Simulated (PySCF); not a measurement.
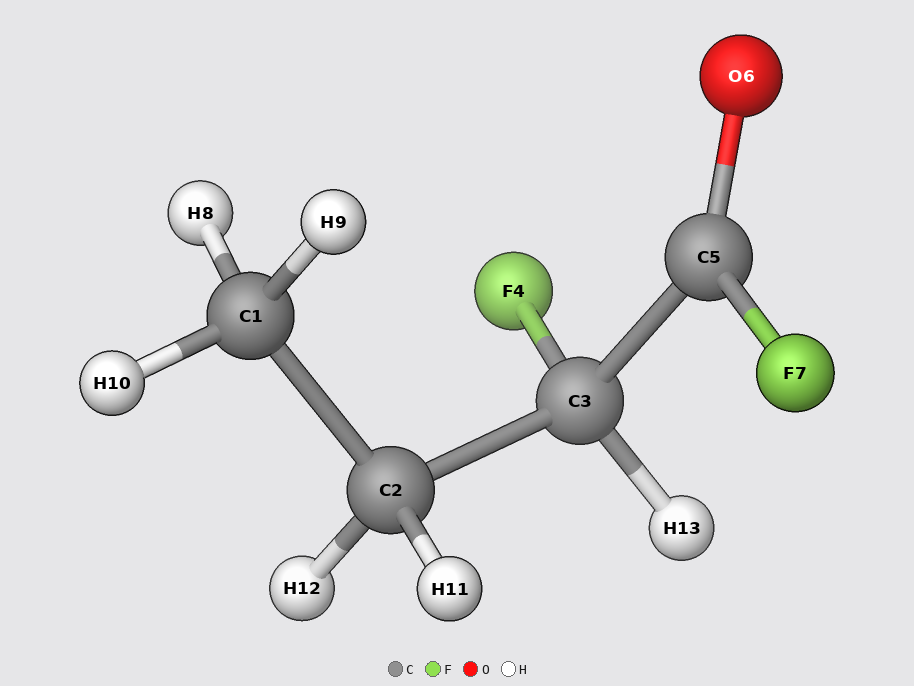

The geometry was computed by an optimisation with GFN2-xTB. No frequency run is at hand to confirm it as a minimum. Properties computed with delta-SCF UKS SCAN, pcX-2 on the ionised atom, pcseg-1 elsewhere, spin-free X2C (PySCF 2.14.0).

Give the core-electron binding energies (to vacuum) of C1 1s, C2 1s, C3 1s, F4 1s, C5 1s, O6 1s, F7 1s.

| atom | level | binding energy (eV) |
| --- | --- | --- |
| C1 | 1s | 291.1 |
| C2 | 1s | 291.6 |
| C3 | 1s | 294.2 |
| F4 | 1s | 693.1 |
| C5 | 1s | 296.2 |
| O6 | 1s | 539.3 |
| F7 | 1s | 693.5 |

The PySCF run behind this (13 atoms in its input) took 2.7 min on one thread (processor not recorded).
